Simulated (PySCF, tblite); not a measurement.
# C7H6N2: deprotonation, NMR shifts

What do calculations give for the deprotonation, NMR shifts of C7H6N2 (`N#Cc1ccc(N)cc1`)?

Computed with tblite 0.8.0 and PySCF 2.14.0 and routines of our own; the level stands in each step. Atoms count from 0.

### 1 The starting structure

15 atoms, charge 0, multiplicity 1; geometry from: start built from the parent or by distance geometry.

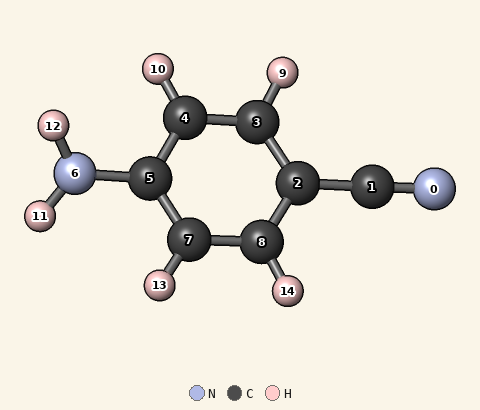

The starting geometry (nitrogen light blue, carbon dark grey, hydrogen pink).

### 2 Relaxing the molecule with GFN2-xTB

The job: settings as JSON, then the geometry in Å.

```
{"job": {"kind": "relax", "xc": "GFN2-xTB", "basis": "xTB"}, "charge": 0, "multiplicity": 1}
N      4.209000     0.071800     0.172000
C      3.027000     0.051300     0.112700
C      1.603400     0.010000     0.070500
C      0.812300     0.880000     0.825600
C     -0.568600     0.845200     0.799500
C     -1.211300    -0.039100    -0.079300
N     -2.641100    -0.025300    -0.120000
C     -0.441100    -0.882400    -0.850800
C      0.935200    -0.859300    -0.777800
H      1.269500     1.580700     1.545400
H     -1.103500     1.534200     1.417300
H     -3.167100    -0.133300    -1.028000
H     -3.200600     0.071100     0.797600
H     -0.987300    -1.562000    -1.514400
H      1.455400    -1.526900    -1.414000
```

Launch:

```console
OMP_NUM_THREADS=1 python redox_run.py task.json out
```

This one command runs all jobs of the session in turn.

Log:

```text
step      E/eV     max force
  0    -648.06707    4.148
  1    -647.95385   12.814
  2    -648.39753    1.401
  3    -648.44016    0.818
  4    -648.46353    0.423
  5    -648.49296    0.842
  6    -648.51418    0.644
  7    -648.53818    0.410
  8    -648.55656    0.427
  9    -648.57497    0.674
 10    -648.59129    0.587
 11    -648.60639    0.350
 12    -648.62234    0.340
 13    -648.64230    0.438
 14    -648.66479    0.514
 15    -648.68224    0.321
 16    -648.69371    0.358
 17    -648.69640    0.546
 18    -648.70767    0.279
 19    -648.71357    0.145
 20    -648.71845    0.134
 21    -648.72006    0.116
 22    -648.72146    0.092
 23    -648.72255    0.081
 24    -648.72321    0.064
 25    -648.72397    0.074
 26    -648.72471    0.069
 27    -648.72525    0.063
 28    -648.72569    0.052
 29    -648.72622    0.060
 30    -648.72683    0.064
 31    -648.72740    0.064
 32    -648.72783    0.053
 33    -648.72816    0.050
 34    -648.72840    0.048
 35    -648.72854    0.027
 36    -648.72861    0.021
 37    -648.72865    0.023
 38    -648.72870    0.022
 39    -648.72875    0.018
 40    -648.72879    0.019
 41    -648.72884    0.030
 42    -648.72890    0.034
 43    -648.72898    0.032
 44    -648.72904    0.016
 45    -648.72908    0.014
 46    -648.72911    0.016
 47    -648.72913    0.021
 48    -648.72916    0.018
 49    -648.72919    0.013
 50    -648.72921    0.013
 51    -648.72922    0.013
 52    -648.72925    0.018
 53    -648.72927    0.017
 54    -648.72930    0.013
 55    -648.72932    0.012
 56    -648.72934    0.011
 57    -648.72936    0.011
 58    -648.72937    0.010
 59    -648.72939    0.011
 60    -648.72940    0.010
 61    -648.72942    0.013
 62    -648.72943    0.009
```

Step by step: (not every step is listed) (the energy doesn't fall at every step)

```
step  energy from step 0 (eV)  largest force (eV/Å)
   0                   0.0000                4.1476
   1                   0.1132               12.8136
   2                  -0.3305                1.4009
   3                  -0.3731                0.8182
   4                  -0.3965                0.4231
   5                  -0.4259                0.8417
   6                  -0.4471                0.6439
   7                  -0.4711                0.4101
   8                  -0.4895                0.4274
  12                  -0.5553                0.3402
  16                  -0.6266                0.3581
  20                  -0.6514                0.1344
  24                  -0.6561                0.0642
  28                  -0.6586                0.0517
  32                  -0.6608                0.0525
  36                  -0.6615                0.0212
  40                  -0.6617                0.0193
  44                  -0.6620                0.0159
  48                  -0.6621                0.0185
  52                  -0.6622                0.0176
  56                  -0.6623                0.0109
  57                  -0.6623                0.0114
  58                  -0.6623                0.0099
  59                  -0.6623                0.0107
  60                  -0.6623                0.0101
  61                  -0.6624                0.0127
  62                  -0.6624                0.0088
```

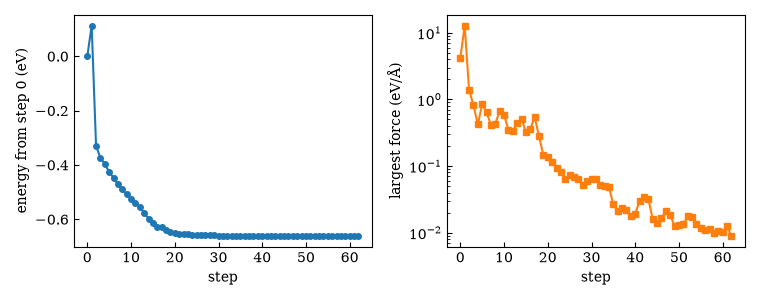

Energy and force, step by step.

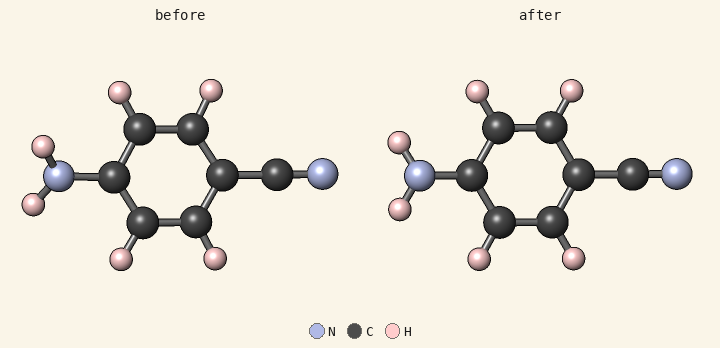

The geometry before (left) and after (right).

Close pairs (by a distance rule), those that changed most:

```csv
bond,before (Å),after (Å),change (Å)
N6–H12,1.079,1.005,-0.074
C5–N6,1.430,1.369,-0.062
N6–H11,1.055,1.006,-0.049
N0–C1,1.184,1.148,-0.036
C3–H9,1.104,1.080,-0.024
C5–C7,1.378,1.400,+0.021
C8–H14,1.059,1.080,+0.021
C1–C2,1.425,1.409,-0.016
```

The next job starts from the end point, and lists it.

### 3 Harmonic vibrations with GFN2-xTB

The job: settings as JSON, then the geometry in Å.

```
{"job": {"kind": "ir", "xc": "GFN2-xTB", "basis": "xTB"}, "charge": 0, "multiplicity": 1}
N      4.113300     0.086508     0.136849
C      2.966318     0.059030     0.101120
C      1.558406     0.025115     0.058153
C      0.807830     0.849283     0.900606
C     -0.566506     0.816137     0.855695
C     -1.231539    -0.040321    -0.029321
N     -2.598148    -0.117075    -0.028792
C     -0.472952    -0.862808    -0.870248
C      0.901586    -0.833273    -0.827390
H      1.314007     1.513559     1.585390
H     -1.145330     1.453933     1.508260
H     -3.045697    -0.562881    -0.811222
H     -3.111770     0.626482     0.411898
H     -0.979398    -1.527042    -1.555857
H      1.481066    -1.470667    -1.478963
```

Log:

```text
mode    cm-1     km/mol
  1      94.4      1.21
  2     137.2      4.42
  3     240.1      5.70
  4     360.9      4.39
  5     365.0      3.94
  6     393.9     35.72
  7     417.4     17.06
  8     422.8    355.05
  9     447.5     15.76
 10     533.5      3.27
 11     534.5      7.05
 12     620.0      0.54
 13     671.8      6.78
 14     713.4      0.66
 15     805.6     31.99
 16     855.4      0.04
 17     870.6      3.58
 18     904.1      0.04
 19     915.4      0.01
 20    1009.5      5.16
 21    1012.0      0.03
 22    1138.5      1.72
 23    1186.6     28.87
 24    1234.0      0.10
 25    1272.0      0.33
 26    1332.4    151.83
 27    1337.0      3.83
 28    1425.4      2.41
 29    1476.0     10.49
 30    1519.9    138.01
 31    1554.6      6.45
 32    1607.7    350.26
 33    2368.7    361.82
 34    3074.0     22.34
 35    3075.9     30.48
 36    3091.3     58.06
 37    3093.0      5.53
 38    3476.8     16.15
 39    3534.2      2.41
ZPE 293.821  H(298)-E 316.956  G(298)-E 209.849 kJ/mol  S 359.24 J/(mol K)
```

The strongest bands and the atoms that carry them (share of the mass-weighted mode):

| cm⁻¹ | km/mol | atoms |
| --- | --- | --- |
| 394 | 35.7 | N6 24 %, N0 20 %, C1 16 %, C5 12 % |
| 423 | 355.1 | H11 51 %, H12 26 %, N6 13 % |
| 806 | 32.0 | H10 21 %, H13 21 %, H9 10 %, H14 10 % |
| 1332 | 151.8 | C5 30 %, C2 14 % |
| 1520 | 138.0 | C5 22 %, N6 16 %, H11 11 %, H12 11 % |
| 1608 | 350.3 | C4 21 %, C7 21 %, C3 17 %, C8 17 % |
| 2369 | 361.8 | C1 60 %, N0 39 % |
| 3091 | 58.1 | H14 62 %, H9 18 % |

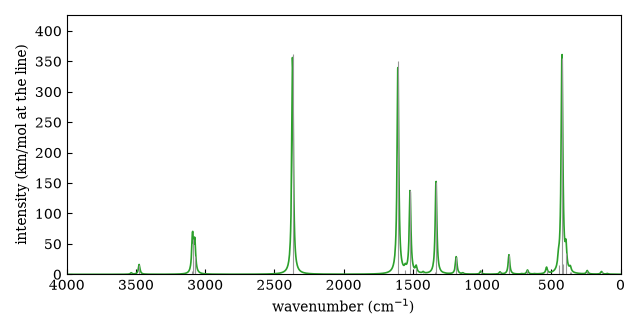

The infrared spectrum from these modes, unscaled. Lines are broadened to a width of 14 cm⁻¹ (Lorentzian).

### 4 Optimising the geometry at PBE0-D3(BJ)/ma-def2-SVP

The job, as its differences from that of step 3:

```diff
@@ -1,2 +1,2 @@
-{"job": {"kind": "ir", "xc": "GFN2-xTB", "basis": "xTB"}, "charge": 0, "multiplicity": 1}
+{"job": {"xc": "PBE0", "basis": "ma-def2-SVP", "d3": "d3bj", "grid": 1, "kind": "geom"}, "charge": 0, "multiplicity": 1}
 N      4.113300     0.086508     0.136849
```

Log:

```text
step   0  E = -379.15751064  max force = 0.032882
step   1  E = -379.15919950  max force = 0.001208
step   2  E = -379.15921456  max force = 0.000240
step   3  E = -379.15921627  max force = 0.000105
optimisation converged
```

It took 1.9 min on 1 thread of Intel Xeon at 2.70GHz, shared host.

The steps of the relaxation:

| step | energy from step 0 (eV) | largest force component (eV/Å) |
| --- | --- | --- |
| 0 | 0.0000 | 1.6909 |
| 1 | -0.0460 | 0.0621 |
| 2 | -0.0464 | 0.0123 |
| 3 | -0.0464 | 0.0054 |

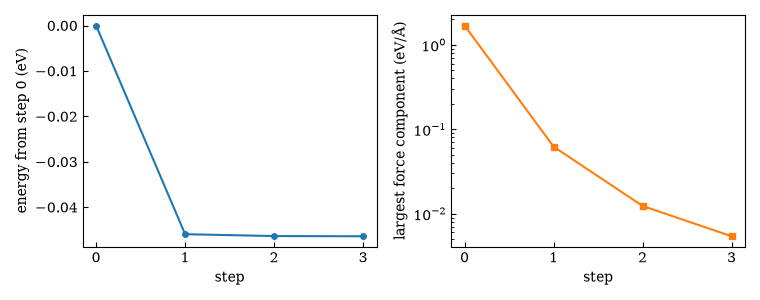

Energy and force, step by step.

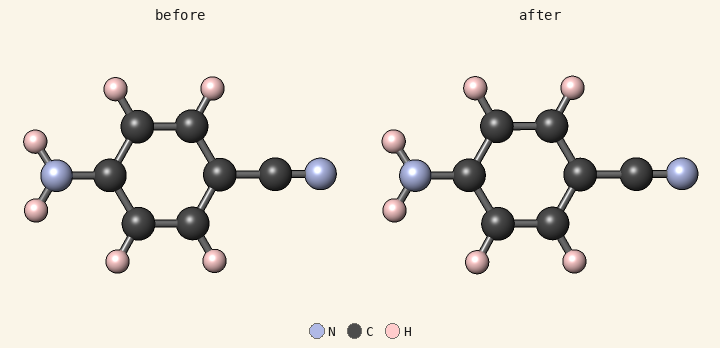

The geometry before (left) and after (right).

Distances of close pairs at the start and the end, largest changes first:

```csv
bond,before (Å),after (Å),change (Å)
C1–C2,1.409,1.428,+0.019
N0–C1,1.148,1.161,+0.013
C4–H10,1.081,1.093,+0.012
C7–H13,1.081,1.093,+0.012
C3–H9,1.080,1.092,+0.012
C8–H14,1.080,1.092,+0.012
C3–C4,1.375,1.385,+0.009
C7–C8,1.376,1.385,+0.009
```

The final coordinates are the input of the step that follows.

```csv
at the end point,value
point group (found at 0.08 Å tolerance),Cs
"rotational constants (GHz, main isotopes)","5.584, 0.990, 0.841"
dipole moment (D),7.16
```

### 5 Single point (C7H6N2): wB97X-D3(BJ)/ma-def2-TZVP

Geometry: PBE0-D3(BJ)/ma-def2-SVP.

The job: settings as JSON, then the geometry in Å.

```
{"job": {"kind": "sp", "xc": "wB97X", "basis": "ma-def2-TZVP", "d3": "d3bj", "grid": 2}, "charge": 0, "multiplicity": 1}
N      4.160155     0.084959     0.139852
C      3.000259     0.055721     0.104184
C      1.573348     0.021426     0.060333
C      0.812247     0.847834     0.903318
C     -0.571448     0.817309     0.860472
C     -1.246354    -0.041095    -0.029423
N     -2.614857    -0.095318    -0.050319
C     -0.478812    -0.869240    -0.871475
C      0.904820    -0.837608    -0.827505
H      1.319997     1.520016     1.597660
H     -1.147380     1.465326     1.525705
H     -3.075224    -0.554291    -0.822704
H     -3.141869     0.637732     0.401429
H     -0.982381    -1.545734    -1.566429
H      1.484738    -1.484849    -1.488190
```

Log:

```text
coarse grid: 13448 points
cycle   1  E = -380.0920138013  dE =  2.003e+00  |g| = 5.491e-01  |ddm| = 4.687e+00
cycle   2  E = -380.0621231237  dE =  2.989e-02  |g| = 7.560e-01  |ddm| = 1.874e+00
cycle   3  E = -380.1765765188  dE = -1.145e-01  |g| = 7.052e-02  |ddm| = 6.634e-01
cycle   4  E = -380.1777128574  dE = -1.136e-03  |g| = 4.243e-02  |ddm| = 3.725e-01
cycle   5  E = -380.1781488013  dE = -4.359e-04  |g| = 9.438e-03  |ddm| = 8.670e-02
cycle   6  E = -380.1781751295  dE = -2.633e-05  |g| = 3.042e-03  |ddm| = 2.882e-02
cycle   7  E = -380.1781785855  dE = -3.456e-06  |g| = 1.027e-03  |ddm| = 1.002e-02
final grid: 132672 points
cycle   8  E = -380.1478801140  dE = -5.679e-05  |g| = 3.009e-03  |ddm| = 2.385e-01
cycle   9  E = -380.1478814383  dE = -1.324e-06  |g| = 2.305e-03  |ddm| = 1.655e-02
cycle  10  E = -380.1478825087  dE = -1.070e-06  |g| = 5.064e-04  |ddm| = 3.344e-03
cycle  11  E = -380.1478825588  dE = -5.011e-08  |g| = 3.739e-04  |ddm| = 1.291e-03
cycle  12  E = -380.1478825883  dE = -2.953e-08  |g| = 8.319e-05  |ddm| = 4.966e-04
cycle  13  E = -380.1478825907  dE = -2.360e-09  |g| = 3.354e-05  |ddm| = 1.937e-04
converged SCF energy = -380.1478825907
```

It took 72 s on 1 thread of Intel Xeon at 2.70GHz, shared host; peak memory 1.5 GiB.

### 6 Geometry optimisation with GFN2-xTB

This step treats C7H5N2−, `[N-]=C=C1C=CC(=N)C=C1`.

The job: settings as JSON, then the geometry in Å.

```
{"job": {"kind": "relax", "xc": "GFN2-xTB", "basis": "xTB"}, "charge": -1, "multiplicity": 1}
N      4.176400     0.078800     0.134600
C      2.989500     0.064400     0.081200
C      1.590800     0.013800     0.063500
C      0.809800     0.862500     0.882700
C     -0.574700     0.813500     0.871800
C     -1.257400    -0.042800    -0.038200
N     -2.614400    -0.089500    -0.061300
C     -0.467400    -0.860200    -0.866500
C      0.913800    -0.844400    -0.828700
H      1.310600     1.517300     1.603000
H     -1.154300     1.461400     1.518800
H     -3.150300     0.631000     0.401300
H     -0.993600    -1.543400    -1.549800
H      1.492200    -1.486800    -1.497100
```

Log:

```text
step      E/eV     max force
  0    -640.10618    3.570
  1    -640.09123    8.227
  2    -640.26523    2.621
  3    -640.32475    1.523
  4    -640.36698    0.570
  5    -640.38723    0.457
  6    -640.40540    0.513
  7    -640.41219    0.303
  8    -640.41544    0.144
  9    -640.41784    0.124
 10    -640.41954    0.141
 11    -640.42051    0.069
 12    -640.42116    0.059
 13    -640.42161    0.061
 14    -640.42190    0.045
 15    -640.42212    0.031
 16    -640.42236    0.048
 17    -640.42257    0.053
 18    -640.42273    0.033
 19    -640.42284    0.026
 20    -640.42294    0.025
 21    -640.42303    0.039
 22    -640.42310    0.029
 23    -640.42315    0.014
 24    -640.42319    0.021
 25    -640.42323    0.021
 26    -640.42327    0.020
 27    -640.42329    0.009
```

Step by step: (the energy doesn't fall at every step)

```csv
step,energy from step 0 (eV),largest force (eV/Å)
0,0.0000,3.5697
1,0.0149,8.2274
2,-0.1590,2.6209
3,-0.2186,1.5228
4,-0.2608,0.5699
5,-0.2811,0.4568
6,-0.2992,0.5132
7,-0.3060,0.3026
8,-0.3093,0.1437
9,-0.3117,0.1241
10,-0.3134,0.1412
11,-0.3143,0.0688
12,-0.3150,0.0594
13,-0.3154,0.0606
14,-0.3157,0.0448
15,-0.3159,0.0310
16,-0.3162,0.0477
17,-0.3164,0.0529
18,-0.3166,0.0335
19,-0.3167,0.0265
20,-0.3168,0.0246
21,-0.3169,0.0389
22,-0.3169,0.0291
23,-0.3170,0.0140
24,-0.3170,0.0212
25,-0.3170,0.0212
26,-0.3171,0.0199
27,-0.3171,0.0095
```

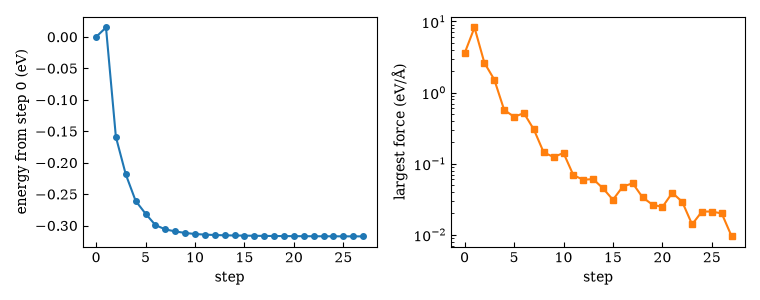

Energy and largest force along the relaxation.

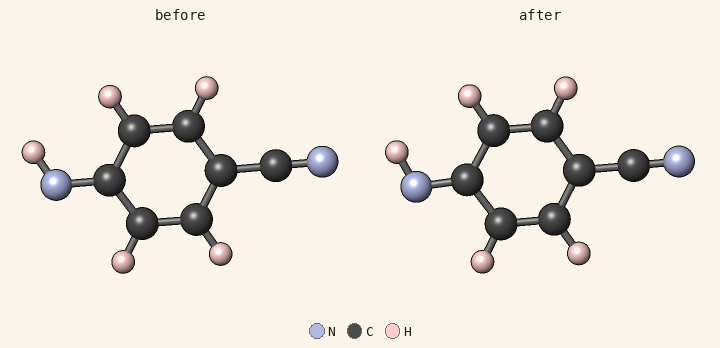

The geometry before (left) and after (right).

Distances of close pairs at the start and the end, largest changes first:

```csv
bond,before (Å),after (Å),change (Å)
C5–N6,1.358,1.305,-0.053
C5–C7,1.407,1.435,+0.028
N0–C1,1.188,1.160,-0.028
C3–C4,1.385,1.360,-0.026
C7–C8,1.382,1.358,-0.024
C7–H12,1.100,1.082,-0.018
N6–H11,1.010,1.025,+0.015
C4–C5,1.424,1.439,+0.015
```

The end geometry stands in the next job.

### 7 Infrared spectrum with GFN2-xTB

The job: settings as JSON, then the geometry in Å.

```
{"job": {"kind": "ir", "xc": "GFN2-xTB", "basis": "xTB"}, "charge": -1, "multiplicity": 1}
N      4.117131     0.087495     0.132444
C      2.957866     0.056854     0.100870
C      1.573697     0.024026     0.060945
C      0.800749     0.854328     0.900669
C     -0.557981     0.832577     0.851034
C     -1.284460    -0.024639    -0.047276
N     -2.583957    -0.085046    -0.154885
C     -0.470113    -0.866837    -0.875975
C      0.886848    -0.841015    -0.822565
H      1.315081     1.515688     1.593260
H     -1.133312     1.479779     1.509283
H     -3.040557     0.568108     0.489957
H     -0.982597    -1.534067    -1.557086
H      1.472713    -1.491719    -1.465398
```

Log:

```text
mode    cm-1     km/mol
  1      90.0     12.71
  2     140.8     12.45
  3     218.6      0.41
  4     363.5      0.95
  5     390.7      5.66
  6     402.9      2.31
  7     428.5      2.66
  8     499.2     15.51
  9     535.2      4.08
 10     617.6      2.23
 11     652.1      3.05
 12     717.3     11.03
 13     738.2     52.94
 14     784.7     21.58
 15     828.5      0.88
 16     853.1      1.07
 17     897.9      0.07
 18     907.2      0.31
 19     978.7      0.73
 20    1106.5      8.68
 21    1177.7     61.39
 22    1195.1     14.60
 23    1261.6     23.98
 24    1288.4      8.35
 25    1359.7     35.99
 26    1419.1    160.03
 27    1468.3     23.88
 28    1515.5     67.42
 29    1560.5     97.00
 30    1635.0    609.30
 31    2304.1   1109.39
 32    2974.5     67.26
 33    2995.1    295.68
 34    3000.7     35.88
 35    3048.0    117.13
 36    3229.2    203.44
ZPE 260.689  H(298)-E 282.666  G(298)-E 177.327 kJ/mol  S 353.31 J/(mol K)
```

Which atoms move in the most intense modes:

```
cm⁻¹  km/mol                               atoms
1419   160.0           C2 24 %, C7 11 %, C4 10 %
1516    67.4  C8 25 %, C3 24 %, C4 19 %, C7 18 %
1560    97.0           C5 46 %, N6 22 %, C3 10 %
1635   609.3  C7 22 %, C8 19 %, C4 18 %, C3 16 %
2304  1109.4                    C1 62 %, N0 36 %
2995   295.7         H9 47 %, H10 26 %, H13 19 %
3048   117.1                            H12 89 %
3229   203.4                            H11 93 %
```

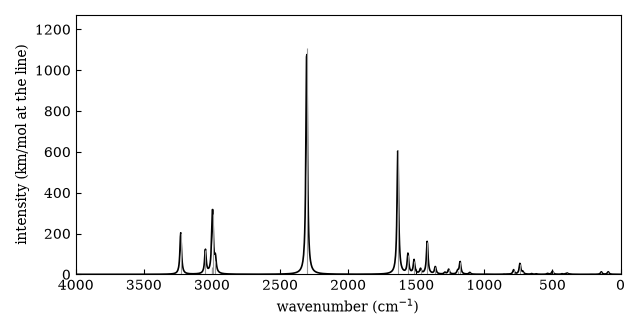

The infrared spectrum from these modes, unscaled. Lines are broadened to a width of 14 cm⁻¹ (Lorentzian).

### 8 Geometry optimisation at PBE0-D3(BJ)/ma-def2-SVP

This step treats C7H5N2−, `[N-]=C=C1C=CC(=N)C=C1`.

The job, as its differences from that of step 7:

```diff
@@ -1,2 +1,2 @@
-{"job": {"kind": "ir", "xc": "GFN2-xTB", "basis": "xTB"}, "charge": -1, "multiplicity": 1}
+{"job": {"xc": "PBE0", "basis": "ma-def2-SVP", "d3": "d3bj", "grid": 1, "kind": "geom"}, "charge": -1, "multiplicity": 1}
 N      4.117131     0.087495     0.132444
```

Log:

```text
step   0  E = -378.58890718  max force = 0.025545
step   1  E = -378.59126402  max force = 0.001605
step   2  E = -378.59128140  max force = 0.000300
step   3  E = -378.59128279  max force = 0.000055
optimisation converged
```

Wall time 75 s (1 thread of Intel Xeon at 2.70GHz, shared host); peak memory 0.93 GiB.

Along the way:

```csv
step,energy from step 0 (eV),largest force component (eV/Å)
0,0.0000,1.3136
1,-0.0641,0.0825
2,-0.0646,0.0154
3,-0.0646,0.0028
```

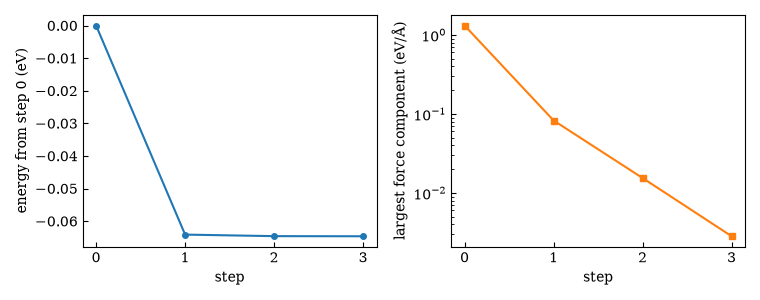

Energy and force, step by step.

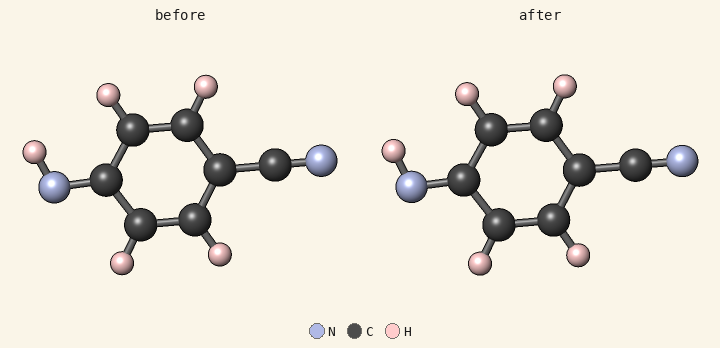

Before and after, at one scale.

Close pairs (by a distance rule), those that changed most:

| bond | before (Å) | after (Å) | change (Å) |
| --- | --- | --- | --- |
| C1–C2 | 1.385 | 1.412 | +0.026 |
| C5–C7 | 1.435 | 1.450 | +0.015 |
| C3–C4 | 1.360 | 1.374 | +0.015 |
| C4–C5 | 1.439 | 1.452 | +0.014 |
| C7–C8 | 1.358 | 1.372 | +0.013 |
| C7–H12 | 1.082 | 1.093 | +0.011 |
| N0–C1 | 1.160 | 1.170 | +0.010 |
| C5–N6 | 1.305 | 1.315 | +0.009 |

The end geometry stands in the next job.

```csv
at the end point,value
point group (found at 0.08 Å tolerance),Cs
"rotational constants (GHz, main isotopes)","5.585, 1.008, 0.854"
```

(Continued in part 2 of 4.)
